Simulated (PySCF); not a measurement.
# Excited-state calculation, with input and output: C$_{4}$H$_{4}$F$_{3}$N

System: C$_{4}$H$_{4}$F$_{3}$N.
Method: TDDFT PBE0/def2-SVPD, vertical, gas phase, core orbitals frozen in the response (PySCF 2.14.0).

The geometry comes from this level: GFN2-xTB.

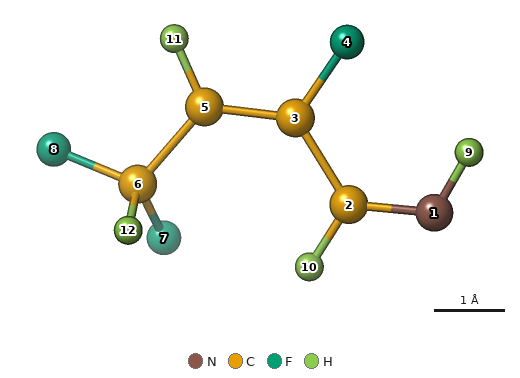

The structure as given in the input (ball-and-stick view, seen at a tilt; atoms are numbered from 1 in the order of the input). Bond lengths as drawn: C–C 1.33 to 1.50 Å, C–F 1.35 to 1.36 Å, C–H 1.08 to 1.10 Å, C–N 1.25 Å and H–N 1.02 Å.

**The input**
```
{"job": {"kind": "uv", "xc": "PBE0", "basis": "def2-SVPD", "nstates": 6, "ntriplets": 2}, "charge": 0, "multiplicity": 1}
N     -2.549499    -0.822453     0.371899
C     -1.314604    -0.662095     0.216930
C     -0.619468     0.616374     0.000758
F     -1.437755     1.687139    -0.012391
C      0.682648     0.820620    -0.195052
C      1.718020    -0.260573    -0.218324
F      1.656024    -1.054179     0.882132
F      2.954571     0.281987    -0.224521
H     -3.107425     0.031891     0.348118
H     -0.682830    -1.542839     0.243529
H      1.060597     1.822904    -0.337112
H      1.640919    -0.919462    -1.101992
```

The first line tells a small driver script what to run in PySCF; the rest is the geometry in Å.

Hardware: 1 CPU thread, shared host.

Launched with:
```bash
OMP_NUM_THREADS=1 python <driver script> task.json out
```

**Log**
```
coarse grid: 11144 points
cycle   1  E = -508.0041555504  dE =  1.172e+00  |g| = 7.815e-01  |ddm| = 5.577e+00
cycle   2  E = -507.8320872547  dE =  1.721e-01  |g| = 1.250e+00  |ddm| = 3.139e+00
cycle   3  E = -508.1132746753  dE = -2.812e-01  |g| = 1.557e-01  |ddm| = 2.514e+00
cycle   4  E = -508.1179048830  dE = -4.630e-03  |g| = 6.970e-02  |ddm| = 4.193e-01
cycle   5  E = -508.1189656114  dE = -1.061e-03  |g| = 1.458e-02  |ddm| = 1.895e-01
cycle   6  E = -508.1190111091  dE = -4.550e-05  |g| = 3.795e-03  |ddm| = 4.253e-02
cycle   7  E = -508.1190140854  dE = -2.976e-06  |g| = 1.398e-03  |ddm| = 9.196e-03
final grid: 112128 points
cycle   8  E = -508.1846655315  dE = -3.992e-05  |g| = 7.216e-03  |ddm| = 1.303e-01
cycle   9  E = -508.1846577132  dE =  7.818e-06  |g| = 9.960e-03  |ddm| = 3.902e-02
cycle  10  E = -508.1846766331  dE = -1.892e-05  |g| = 9.467e-04  |ddm| = 1.866e-02
cycle  11  E = -508.1846768132  dE = -1.801e-07  |g| = 2.737e-04  |ddm| = 1.693e-03
cycle  12  E = -508.1846768233  dE = -1.012e-08  |g| = 1.863e-04  |ddm| = 8.756e-04
cycle  13  E = -508.1846768307  dE = -7.415e-09  |g| = 2.373e-05  |ddm| = 4.966e-04
cycle  14  E = -508.1846768308  dE = -9.504e-11  |g| = 1.130e-05  |ddm| = 5.332e-05
```

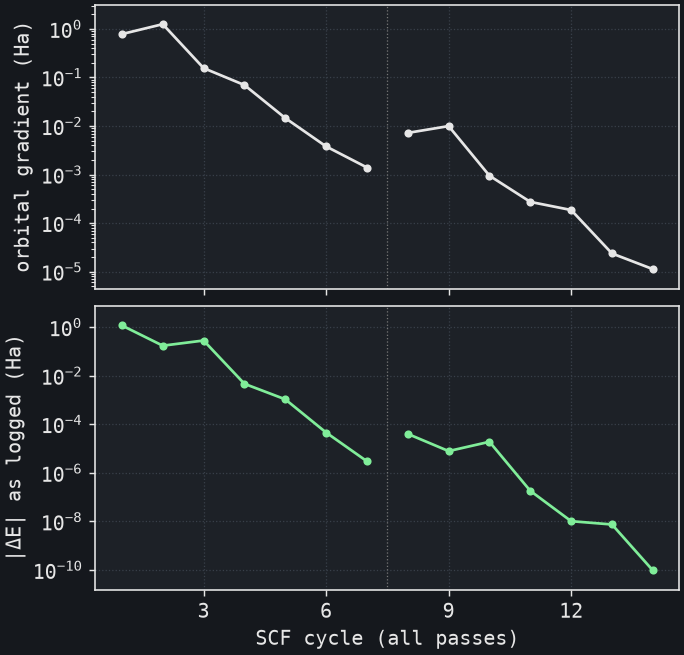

Convergence of the self-consistent field: orbital gradient and size of the energy change against the SCF cycle. The dotted line marks the change from a coarse to the final integration grid. The first 7 cycles use a coarse grid, the final grid takes over at cycle 8, and the field converges after 14 cycles in all.

```
converged SCF energy = -508.1846768308

Static polarisability (au): isotropic 61.298, principal 40.865 53.569 89.460

Singlet excitations
state   eV       nm        f      main configurations
  1   4.2399    292.4   0.00231   H->L 0.98
  2   5.8196    213.0   0.43181   H-1->L 0.95
  3   6.8850    180.1   0.01050   H-2->L 0.87, H-3->L 0.11
  4   7.4664    166.1   0.06682   H-3->L 0.66
  5   7.5621    164.0   0.01162   H->L+2 0.48, H->L+3 0.28, H->L+1 0.12
  6   7.6376    162.3   0.03285   H->L+1 0.63, H->L+2 0.26

Triplet excitations (Tamm-Dancoff, eV): 3.3263 3.4683
```

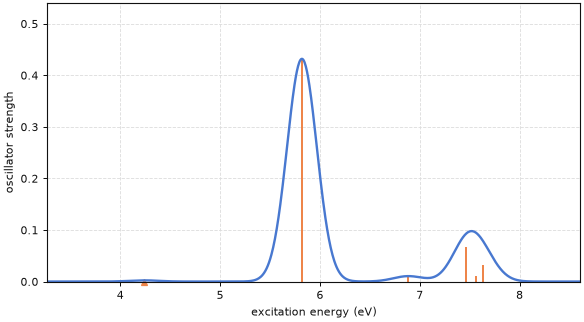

Computed excitations as sticks (degenerate states added up, dark ones marked on the axis), with a Gaussian envelope of 0.35 eV full width at half maximum, scaled to the tallest. Of the 6 states the lowest lies at 4.24 eV (f = 0.002); the strongest line is at 5.82 eV, or 213 nm (f = 0.432).

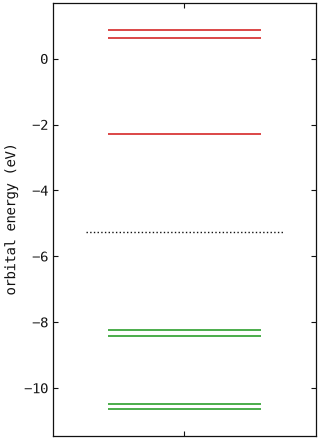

Orbital energies near the frontier; the dotted line parts filled from empty levels, and levels within 0.02 eV of each other stand side by side. Highest filled −8.25 eV, lowest empty −2.29 eV, 5.96 eV apart.

**Key numbers**

| quantity | value |
| --- | --- |
| outcome | converged |
| total energy | −508.184677 hartree |
| HOMO | −8.25 eV |
| LUMO | −2.29 eV |
| dipole moment | 1.80 D |
| mean polarisability | 61.30 a.u. |
| lowest singlet excitation | 4.24 eV |
| wall time | 16 s |
| peak memory | 0.82 GiB |

Hardware: one thread of AMD EPYC 9R45. The machine was shared with other jobs.
